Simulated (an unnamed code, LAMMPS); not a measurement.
# A ladder of settings on liquid Mg at 1150 K (73 atoms)

One fixed geometry of liquid Mg at 1150 K (73 atoms) is solved on a ladder of settings. A setting counts as converged where the r.m.s. difference of forces stays under 1 % of the r.m.s. force.

Main program and level: unnamed code; Kohn-Sham DFT, PBE, PAW (set soft_2), plane waves.

## Step 1: The structure

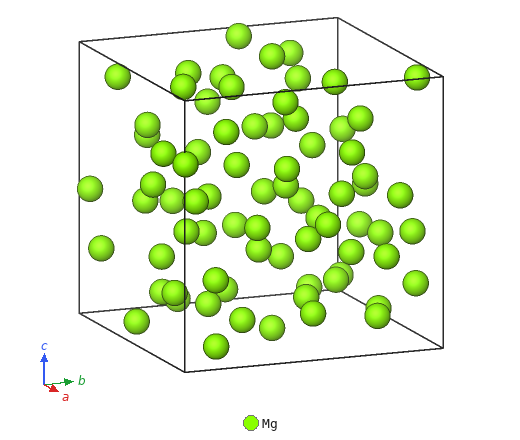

The cell as given, slightly off an axis (magnesium green). Some periodic images of atoms are drawn too.

The cell holds 73 atoms: 73 Mg. Its edges and angles: a = 12.753 Å, b = 12.753 Å, c = 12.753 Å, α = 90.0°, β = 90.0°, γ = 90.0°. 73 atoms (73 Mg) placed at random at 1.59 g/cm³, melted at 1150 K for 10 ps at fixed volume with the EAM Mg potential (Sun et al., Phys. Rev. B 73, 024116 (2006)). Snapshot at the end of a hold of 10 ps at 1150 K and zero pressure.

Limits known from the start: The starting topology of bonds comes from the classical model, and needn't be the one that DFT or experiment would give.

## Step 2: How the cell was made

A classical potential supplies the starting structure, since it reaches far longer times than DFT.

This step: classical MD, EAM Mg potential (Sun et al., Phys. Rev. B 73, 024116 (2006)) (LAMMPS 22 Jul 2025 - Update 4).

Input file in.lmp:

```
# melt-quench of Mg73
units metal
atom_style atomic
boundary p p p
region box block 0 12.2852 0 12.2852 0 12.2852
create_box 1 box
mass 1 24.3050   # Mg
create_atoms 1 random 73 767202 NULL overlap 2.12 maxtry 2000
pair_style eam/fs
pair_coeff * * Mg_mm.eam.fs Mg
neigh_modify delay 0 every 1 check yes
thermo_style custom step time temp pe press density
thermo_modify norm yes
timestep 0.002
thermo 100
min_style cg
minimize 1e-4 1e-4 200 2000
reset_timestep 0
velocity all create 1150 767203 mom yes dist gaussian
fix lim all nve/limit 0.05
fix lan all langevin 1150 1150 0.2 767204 zero yes
thermo 500
run 1000 post no
unfix lim
unfix lan
thermo 833
fix md all nvt temp 1150 1150 0.2
run 5000 post no
unfix md
compute msd all msd com yes
thermo 1250
fix md all npt temp 1150 1150 0.2 iso 0 0 2
run 5000 post no
print "== T1150: mean square displacement over the hold $(c_msd[4]:%.2f) A^2"
unfix md
uncompute msd
write_dump all custom T1150.dump id type xs ys zs modify sort id
```

On the command line:

```sh
> lmp -in in.lmp -log none -nocite
```

Numbers of over 12 decimals in the logs are rounded to 6 here.

Log:

```text
LAMMPS (22 Jul 2025 - Update 4)
Created orthogonal box = (0 0 0) to (12.2852 12.2852 12.2852)
Created 73 atoms
   Step          Time           Temp          PotEng         Press         Density
         0   0              0             -0.59207626     70772.763      1.5889889
        94   0.188          0             -1.4144591     -21286.982      1.5889889
Minimization stats:
  Stopping criterion = energy tolerance
  Energy initial, next-to-last, final =
    -0.592076262310856   -1.4143411371828  -1.41445905933969
  Force two-norm initial, final = 17.058369 0.18794901
[... 13 lines left out ...]
      5831   11.662         985.27803     -1.2437248      8298.5972      1.5889889
[... 1 line left out ...]
   Step          Time           Temp          PotEng         Press         Density
[... 2 lines left out ...]
      7500   15             1264.916      -1.1982591     -260.31982      1.4848477
      8750   17.5           1003.8491     -1.1801452      7260.6597      1.4924981
     10000   20             1155.6951     -1.2191738      687.98829      1.4569563
     11000   22             1162.707      -1.215479      -4455.8739      1.4203644
== T1150: mean square displacement over the hold 56.50 A^2
```

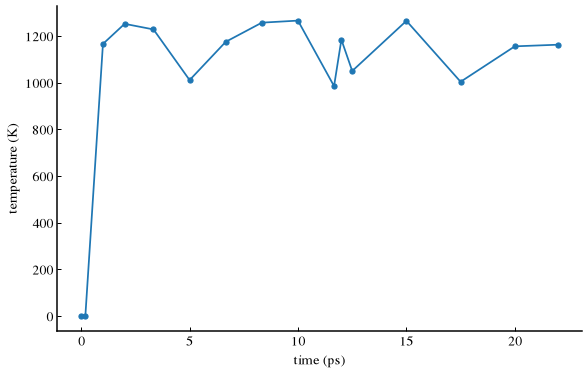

Temperature against time.

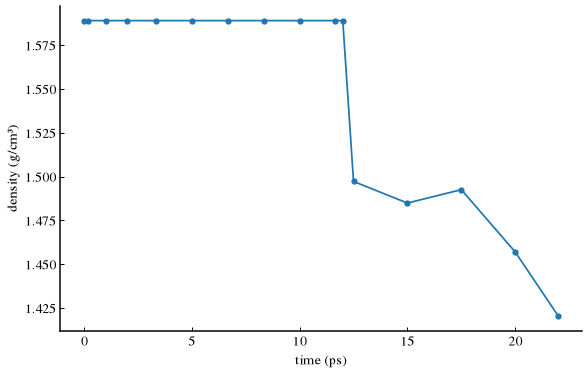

Density against time.

## Step 3: Plane-wave single point

The first run fixes the reference, at a cutoff of 420 eV.

Input file input.yaml:

```yaml
crystal:
  lattice:
    - [12.7533, 0.0, 0.0]
    - [0.0, 12.7533, 0.0]
    - [0.0, 0.0, 12.7533]
  atoms:
    - { symbol: Mg, position: [0.79643, 0.66388, 0.96632] }
    - { symbol: Mg, position: [0.92499, 0.77678, 0.12276] }
    - { symbol: Mg, position: [0.8532, 0.95916, 0.96891] }
    - { symbol: Mg, position: [0.08074, 0.97796, 0.07202] }
    - { symbol: Mg, position: [0.5511, 0.06003, 0.58843] }
    - { symbol: Mg, position: [0.14718, 0.54321, 0.30914] }
    - { symbol: Mg, position: [0.44565, 0.03991, 0.06323] }
    - { symbol: Mg, position: [0.02257, 0.03214, 0.46029] }
    - { symbol: Mg, position: [0.93099, 0.14941, 0.06701] }
    - { symbol: Mg, position: [0.52226, 0.71234, 0.40168] }
    - { symbol: Mg, position: [0.68136, 0.12411, 0.97099] }
    - { symbol: Mg, position: [0.84028, 0.45498, 0.91966] }
    - { symbol: Mg, position: [0.41956, 0.73031, 0.6458] }
    - { symbol: Mg, position: [0.97864, 0.79009, 0.35236] }
    - { symbol: Mg, position: [0.53917, 0.94486, 0.33005] }
    - { symbol: Mg, position: [0.64042, 0.57645, 0.80495] }
    - { symbol: Mg, position: [0.71113, 0.34056, 0.10004] }
    - { symbol: Mg, position: [0.48777, 0.79435, 0.1594] }
    - { symbol: Mg, position: [0.79592, 0.6912, 0.55204] }
    - { symbol: Mg, position: [0.8151, 0.2361, 0.82383] }
    - { symbol: Mg, position: [0.68584, 0.87808, 0.08962] }
    - { symbol: Mg, position: [0.05977, 0.47154, 0.75041] }
    - { symbol: Mg, position: [0.55713, 0.46698, 0.31502] }
    - { symbol: Mg, position: [0.92582, 0.67766, 0.73348] }
    - { symbol: Mg, position: [0.79287, 0.3653, 0.45448] }
    - { symbol: Mg, position: [0.63602, 0.34948, 0.65352] }
    - { symbol: Mg, position: [0.90635, 0.87197, 0.5542] }
    - { symbol: Mg, position: [0.29594, 0.72515, 0.86509] }
    - { symbol: Mg, position: [0.33216, 0.28581, 0.93127] }
    - { symbol: Mg, position: [0.32431, 0.64754, 0.2233] }
    - { symbol: Mg, position: [0.24939, 0.15355, 0.45592] }
    - { symbol: Mg, position: [0.56573, 0.35809, 0.9246] }
    - { symbol: Mg, position: [0.2828, 0.36591, 0.32484] }
    - { symbol: Mg, position: [0.67816, 0.60127, 0.15387] }
    - { symbol: Mg, position: [0.23123, 0.05421, 0.91643] }
    - { symbol: Mg, position: [0.41543, 0.14927, 0.28601] }
    - { symbol: Mg, position: [0.43892, 0.32036, 0.4969] }
    - { symbol: Mg, position: [0.76446, 0.01337, 0.75278] }
    - { symbol: Mg, position: [0.78136, 0.97048, 0.38583] }
    - { symbol: Mg, position: [0.2598, 0.21496, 0.11622] }
    - { symbol: Mg, position: [0.80277, 0.12271, 0.57554] }
    - { symbol: Mg, position: [0.06473, 0.3537, 0.03593] }
    - { symbol: Mg, position: [0.83995, 0.95945, 0.20833] }
    - { symbol: Mg, position: [0.22703, 0.17105, 0.72787] }
    - { symbol: Mg, position: [0.22976, 0.36529, 0.61106] }
    - { symbol: Mg, position: [0.98635, 0.55999, 0.49095] }
    - { symbol: Mg, position: [0.99108, 0.00636, 0.76356] }
    - { symbol: Mg, position: [0.59201, 0.17302, 0.41468] }
    - { symbol: Mg, position: [0.47246, 0.5532, 0.9998] }
    - { symbol: Mg, position: [0.21056, 0.80396, 0.07112] }
    - { symbol: Mg, position: [0.91556, 0.53102, 0.15117] }
    - { symbol: Mg, position: [0.27958, 0.44996, 0.10994] }
    - { symbol: Mg, position: [0.84738, 0.45766, 0.67515] }
    - { symbol: Mg, position: [0.24236, 0.4558, 0.88091] }
    - { symbol: Mg, position: [0.63223, 0.11083, 0.20261] }
    - { symbol: Mg, position: [0.23072, 0.76459, 0.39736] }
    - { symbol: Mg, position: [0.71635, 0.79557, 0.8023] }
    - { symbol: Mg, position: [0.00671, 0.25963, 0.63545] }
    - { symbol: Mg, position: [0.60042, 0.55412, 0.55234] }
    - { symbol: Mg, position: [0.33555, 0.57802, 0.47108] }
    - { symbol: Mg, position: [0.05707, 0.33811, 0.39663] }
    - { symbol: Mg, position: [0.17676, 0.94682, 0.63366] }
    - { symbol: Mg, position: [0.85051, 0.18074, 0.29055] }
    - { symbol: Mg, position: [0.20261, 0.00223, 0.28309] }
    - { symbol: Mg, position: [0.04236, 0.79914, 0.89689] }
    - { symbol: Mg, position: [0.36535, 0.95755, 0.47275] }
    - { symbol: Mg, position: [0.73009, 0.75472, 0.31749] }
    - { symbol: Mg, position: [0.39521, 0.51753, 0.7283] }
    - { symbol: Mg, position: [0.47381, 0.30536, 0.11071] }
    - { symbol: Mg, position: [0.1693, 0.67293, 0.66873] }
    - { symbol: Mg, position: [0.63975, 0.845, 0.56907] }
    - { symbol: Mg, position: [0.79438, 0.56131, 0.39675] }
    - { symbol: Mg, position: [0.08783, 0.58119, 0.98812] }
kpoints:
  mp_grid: { grid: [2, 2, 2] }
hamiltonian:
  xc: pbe
scf:
  occupations: { method: fermi_dirac, width: 0.1 }
output:
  forces: true
  stress: true
  populations: true
  dos:
    method: { smearing: { sigma: 0.15 } }
    de: 0.1
    projected: { site_lists: { Mg: [Mg] } }
  eigenvalues: true
  write_density: true
  write_potential: true
  volumetric_format: npy
```

On the command line:

```sh
> dft run input.yaml --threads 8 --pin off --max-ram 15872MiB --backend cpu --events-out ev --progress --plain --runs-dir out
```

Log:

```text
Engine: dft, x86_64-unknown-linux-gnu
Pseudopotentials: kind: paw
Pseudopotential: Mg, paw, valence charge 10, recommended cutoff 420 eV (normal), Mg.paw
[... 5 lines on functional and potentials left out ...]
Crystal: 73 atoms, lattice volume = 2074.282 Å³
Basis set: ecut = 420 eV, 40651 PW (Γ), exchange–correlation on 180×180×180 points (8 copies of the dense FFT grid, shifted against one another)
Bands: 438, of which v1, the nominal top of the filled ones, is band 365 counted from 1 (364 counted from 0)
Symmetry: 1 space group operations
Space group: P1 (ITA 1), of the structure as read, at distance tolerance 1.3e-4 Å
k-points: 8
[... 3 lines on functional and potentials left out ...]
Initial density: superposition of atomic densities (neutral atoms: chi_scale 0, normalization atom), corrected by the library's trained network
Initial wavefunctions: pseudopotential atomic-orbital guess
Functional: x = pbe(κ = 0.804, μ = 0.219515), c = pbe(β = 0.066725)
SCF iter   1: F=—  HF=-140415.673047 eV  |F-HF|=—  |Δ(HF+E_count)|=         —  Δρ=1.39e-3  dr2=7.73e-1  ethr=1.77e-3  ⟨swp⟩=9.9  Hψ=15155  notcnv=0  defer=10
preconditioner: auto → LDOS  [metal: Δε(μ)=0.007 eV  Ē_g=4.302 eV  σ=0.100 eV  W_gap=0.02  n_scr=436 (ndim 8)  ℏωp=9.9 eV  f_vac=0.022  D(μ)=38.98/eV (n_scr^D=250)  β→1.0]
SCF iter   2: F=—  HF=-140415.640334 eV  |F-HF|=—  |Δ(HF+E_count)|=   3.27e-2  Δρ=4.94e-4  dr2=1.98e-2  ethr=1.06e-4  ⟨swp⟩=1.0  Hψ=4032  notcnv=0  defer=10
SCF iter   3: F=—  HF=-140415.639648 eV  |F-HF|=—  |Δ(HF+E_count)|=   6.86e-4  Δρ=1.46e-4  dr2=1.30e-3  ethr=2.71e-6  ⟨swp⟩=2.0  Hψ=4058  notcnv=0  defer=10
SCF iter   4: F=—  HF=-140415.639631 eV  |F-HF|=—  |Δ(HF+E_count)|=   1.67e-5  Δρ=3.64e-5  dr2=6.47e-5  ethr=1.78e-7  ⟨swp⟩=2.0  Hψ=5015  notcnv=0  defer=10
SCF iter   5: F=—  HF=-140415.639427 eV  |F-HF|=—  |Δ(HF+E_count)|=   2.04e-4  Δρ=9.74e-6  dr2=3.27e-6  ethr=8.86e-9  ⟨swp⟩=2.0  Hψ=5909  notcnv=0  defer=10
SCF iter   6: F=—  HF=-140415.639427 eV  |F-HF|=—  |Δ(HF+E_count)|=   1.98e-8  Δρ=2.95e-6  dr2=2.33e-7  ethr=4.48e-10  ⟨swp⟩=2.0  Hψ=6391  notcnv=0  defer=10
SCF iter   7: F=-140415.639427 eV  HF=-140415.639427 eV  |F-HF|=3.55e-9  |Δ(HF+E_count)|=   1.64e-8  Δρ=6.84e-7  dr2=1.59e-8  ethr=1.37e-11  ⟨swp⟩=15.5  Hψ=23265  notcnv=0
SCF 1 converged in 7 iterations: F = -140415.639427 eV  dr2 = 1.59e-8
  greatest PAW one-centre occupation: 1.000 electrons in one spin orbital (limit 2), on the Mg atom at site 71 (counted from 0), in its partial waves of l = 0
SCF converged after 7 iterations
Free energy (F): -140415.639427 eV
Harris-Foulkes:  -140415.639427 eV  (|F-HF|=3.55e-9)
Internal energy: -140414.321163 eV  (E = F + TS)
E sigma→0 (E₀):  -140414.980295 eV
Entropy (-TS):   -1.318264 eV (-18.058 meV/atom)
Fermi energy:    3.936579 eV
--- Per-component energies (eV) ---
  E_band       = -27396.263398
  E_kinetic    = 5416.959626
  E_local      = -131568.502217  (includes V_loc(G=0)·N_el)
  E_nonlocal   = 7003.900064
  E_hartree    = 48237.909545
  E_xc         = -2036.530419
  E_vxc        = -2625.963769  (∫ρ·V_xc dr)
  E_paw        = -21370.521830  (= ΣΔE_a)
  E_vpaw       = -2098.460957  (= ΣTr[D̂ρ^β])
  E_aug_tail   = -0.000217  (compensation charges beyond the density's cutoff)
  E_ewald      = -46097.535714
  E_smearing   = -1.318264  (= −TS)
  E_closure    = -0.000000  (closes the sum)
  Σ components = -140415.639427   (vs F -140415.639427, Δ=0.00e0)
--- Forces (eV/Å), atoms counted from 1 ---
  atom   1  Mg     0.25581223     0.50087470    -0.01550188
  atom   2  Mg     0.36210946    -0.45610718    -0.19543871
  atom   3  Mg     0.36797883    -0.38292599    -0.57635796
  atom   4  Mg    -0.55789290     0.17559767     0.26718921
  atom   5  Mg    -0.06551930    -0.06137707     0.79249496
  atom   6  Mg    -0.78153583     0.33934585    -0.19068715
  atom   7  Mg    -0.05208914    -0.05400238     0.01381104
  atom   8  Mg     0.13172509     0.57652893    -0.36119530
  atom   9  Mg    -0.20877846     0.69881029    -0.07253308
  atom  10  Mg    -0.51281500     0.05590102    -0.20729091
  atom  11  Mg    -0.36655508    -0.08401506     0.13416771
  atom  12  Mg     0.28679969    -0.45001604    -0.05964078
  atom  13  Mg     0.14461434     0.44916319    -0.26068279
  atom  14  Mg     0.14058784    -0.14845788    -0.09779601
[...]
atom  72  Mg    -0.55002486    -0.17939094    -1.73710520
  atom  73  Mg    -0.30013366     0.48459903     0.13688852
  max |Σ_I F_I| component: 7.44e-6 eV/Å
--- Stress (GPa, compression-positive) ---
       -1.110399       0.168727      -0.221371
        0.168727      -0.262527      -0.299554
       -0.221371      -0.299554      -0.352100
  P = ⅓ Tr σ = -0.5750 GPa (-5.750 kbar)
--- Band table (eV; the first three rows and the last of 8) ---
  k-point 0: bands = ["-72.5165", "-72.5122", "-72.4999", "-72.4839", [... 422 levels ...], "6.9331", "6.9369", "6.9597", "7.0255", "7.0359", "7.0762", "7.1354", "7.1688", "7.2353", "7.2561", "7.2748", "7.3426"]
[...]
--- Löwdin populations: 73 sites ---
  site symbol       q [e]
     0     Mg      9.4988
     1     Mg      9.5039
     2     Mg      9.4704
[...]
72     Mg      9.4903
  spilling = 0.049686 (of n_electrons = 730.000000)
```

It took 1.9 min on 8 threads of Intel Xeon Platinum 8375C at 2.90GHz (Ice Lake), shared host; peak memory 12 GiB.

The program notes that it cut back its work space to fit the memory limit.

The run gave:

```yaml
free_energy: -140415.6394 eV
free_energy_per_atom: -1923.5019 eV/atom
scf_cycles: 7
pressure: -0.575 GPa
r_m_s_force_component: 0.457 eV/Å
longest_force: 2.376 eV/Å
fermi_energy: 3.937 eV
levels_partly_filled_by_over_2_per_cent: 130
spilling_of_the_projection: 0.04969
```

The r.m.s. force component of 0.46 eV/Å and the pressure of -0.58 GPa set the scale for the differences below.

## Step 4: Cutoff 350 eV

The basis is cut, and this run measures the price in accuracy. It goes from 420 to 350 eV.

input.yaml: that of step 3 with these lines changed.

```diff
@@ -22,4 +22,3 @@
   eigenvalues: true
-  write_density: true
-  write_potential: true
-  volumetric_format: npy
+basis:
+  ecutwfc: "350 eV"
```

Log:

```text
Warning: basis.ecutwfc = 350 eV is below the records' recommended 420 eV, and the density's cutoff is lower with it unless basis.ecutrho_ratio is high enough to keep the records' density cutoff: compare with a run at a higher cutoff
[...]
Crystal: 73 atoms, lattice volume = 2074.282 Å³
Basis set: ecut = 350 eV, 31031 PW (Γ), exchange–correlation on 160×160×160 points (8 copies of the dense FFT grid, shifted against one another)
Bands: 438, of which v1, the nominal top of the filled ones, is band 365 counted from 1 (364 counted from 0)
Symmetry: 1 space group operations
[...]
k-points: 8
[...]
SCF iter   1: F=—  HF=-140415.596212 eV  |F-HF|=—  |Δ(HF+E_count)|=         —  Δρ=1.39e-3  dr2=7.75e-1  ethr=1.77e-3  ⟨swp⟩=9.9  Hψ=15526  notcnv=0  defer=7
[...]
SCF iter   6: F=—  HF=-140415.561096 eV  |F-HF|=—  |Δ(HF+E_count)|=   2.09e-7  Δρ=2.71e-6  dr2=2.22e-7  ethr=4.16e-10  ⟨swp⟩=2.0  Hψ=6396  notcnv=0  defer=7
SCF iter   7: F=-140415.561096 eV  HF=-140415.561096 eV  |F-HF|=3.67e-9  |Δ(HF+E_count)|=   1.98e-8  Δρ=6.68e-7  dr2=1.36e-8  ethr=1.37e-11  ⟨swp⟩=11.0  Hψ=14334  notcnv=0
SCF 1 converged in 7 iterations: F = -140415.561096 eV  dr2 = 1.36e-8
[...]
SCF converged after 7 iterations
Free energy (F): -140415.561096 eV
[...]
Internal energy: -140414.242882 eV  (E = F + TS)
E sigma→0 (E₀):  -140414.901989 eV
Entropy (-TS):   -1.318215 eV (-18.058 meV/atom)
Fermi energy:    3.936549 eV
[...]
Σ components = -140415.561096   (vs F -140415.561096, Δ=0.00e0)
--- Forces (eV/Å), atoms counted from 1 ---
  atom   1  Mg     0.25583043     0.50100492    -0.01548146
  atom   2  Mg     0.36211405    -0.45614631    -0.19535437
  atom   3  Mg     0.36797534    -0.38294576    -0.57658099
  atom   4  Mg    -0.55795494     0.17570083     0.26721230
[...]
atom  73  Mg    -0.30002119     0.48464674     0.13684402
  max |Σ_I F_I| component: 7.08e-6 eV/Å
--- Stress (GPa, compression-positive) ---
       -1.111779       0.168855      -0.221367
        0.168855      -0.263905      -0.299534
       -0.221367      -0.299534      -0.353368
  P = ⅓ Tr σ = -0.5764 GPa (-5.764 kbar)
--- Band table (eV; the first three rows and the last of 8) ---
[...]
--- Löwdin populations: 73 sites ---
  site symbol       q [e]
     0     Mg      9.4987
     1     Mg      9.5038
     2     Mg      9.4702
[...]
72     Mg      9.4901
  spilling = 0.049699 (of n_electrons = 730.000000)
```

Elapsed: 91 s, on 8 threads; peak memory 12 GiB.

The program notes that the cutoff lies under the one recommended for these potentials.

Forces differ from the reference by 0.15 meV/Å r.m.s., 0.032 % of their size, well within a tolerance of 1 %; the energy by +1.1 meV/atom.

## Step 5: Cutoff 600 eV

The basis is enlarged, to see how much basis error the reference still holds. It goes from 420 to 600 eV.

input.yaml: that of step 4 with these lines changed.

```diff
@@ -18,3 +18,3 @@
   dos:
-    method: { smearing: { sigma: 0.15 } }
+    method: { smearing: { sigma: 0.1 } }
     de: 0.1
@@ -23,2 +23,2 @@
 basis:
-  ecutwfc: "350 eV"
+  ecutwfc: "600 eV"
```

Log:

```text
[...]
Crystal: 73 atoms, lattice volume = 2074.282 Å³
Basis set: ecut = 600 eV, 68999 PW (Γ), exchange–correlation on 216×216×216 points (8 copies of the dense FFT grid, shifted against one another)
Bands: 438, of which v1, the nominal top of the filled ones, is band 365 counted from 1 (364 counted from 0)
Symmetry: 1 space group operations
[...]
k-points: 8
[...]
SCF iter   1: F=—  HF=-140415.693260 eV  |F-HF|=—  |Δ(HF+E_count)|=         —  Δρ=1.40e-3  dr2=7.92e-1  ethr=1.77e-3  ⟨swp⟩=9.9  Hψ=15149  notcnv=0  defer=11
[...]
SCF iter   6: F=—  HF=-140415.653796 eV  |F-HF|=—  |Δ(HF+E_count)|=   1.29e-7  Δρ=2.82e-6  dr2=2.62e-7  ethr=3.89e-10  ⟨swp⟩=2.0  Hψ=6389  notcnv=0  defer=12
SCF iter   7: F=-140415.653796 eV  HF=-140415.653796 eV  |F-HF|=2.04e-9  |Δ(HF+E_count)|=   1.82e-8  Δρ=6.20e-7  dr2=1.34e-8  ethr=1.37e-11  ⟨swp⟩=11.6  Hψ=14722  notcnv=0
SCF 1 converged in 7 iterations: F = -140415.653796 eV  dr2 = 1.34e-8
[...]
SCF converged after 7 iterations
Free energy (F): -140415.653796 eV
[...]
Internal energy: -140414.335518 eV  (E = F + TS)
E sigma→0 (E₀):  -140414.994657 eV
Entropy (-TS):   -1.318278 eV (-18.059 meV/atom)
Fermi energy:    3.936471 eV
[...]
Σ components = -140415.653796   (vs F -140415.653796, Δ=0.00e0)
--- Forces (eV/Å), atoms counted from 1 ---
  atom   1  Mg     0.25580023     0.50085117    -0.01550345
  atom   2  Mg     0.36202614    -0.45605517    -0.19543613
  atom   3  Mg     0.36794677    -0.38289446    -0.57627627
  atom   4  Mg    -0.55790612     0.17555733     0.26715118
[...]
atom  73  Mg    -0.30011055     0.48453081     0.13686655
  max |Σ_I F_I| component: 6.97e-6 eV/Å
--- Stress (GPa, compression-positive) ---
       -1.111397       0.168713      -0.221350
        0.168713      -0.263612      -0.299536
       -0.221350      -0.299535      -0.353166
  P = ⅓ Tr σ = -0.5761 GPa (-5.761 kbar)
--- Band table (eV; the first three rows and the last of 8) ---
[...]
--- Löwdin populations: 73 sites ---
  site symbol       q [e]
     0     Mg      9.4988
     1     Mg      9.5039
     2     Mg      9.4703
[...]
72     Mg      9.4903
  spilling = 0.049688 (of n_electrons = 730.000000)
```

Wall time 3.1 min (8 threads); peak memory 12 GiB.

Forces differ from the reference by 0.05 meV/Å r.m.s., 0.011 % of their size, well within a tolerance of 1 %; the energy by -0.20 meV/atom. It took 3.1 min and 7 cycles; the reference's time can't be set against it, since the two runs asked for unlike analyses.

[end of part 1 of 2]

[Logs are printed without paths, hosts, clocks, repeated set-up lines and the standing remarks that a program may print on its own settings, such as how far it seeks lower states.]

[Hosts, paths, dates, database ids (printed as entryN), source tags and the programs' standing remarks are cut or masked in the printed files.]
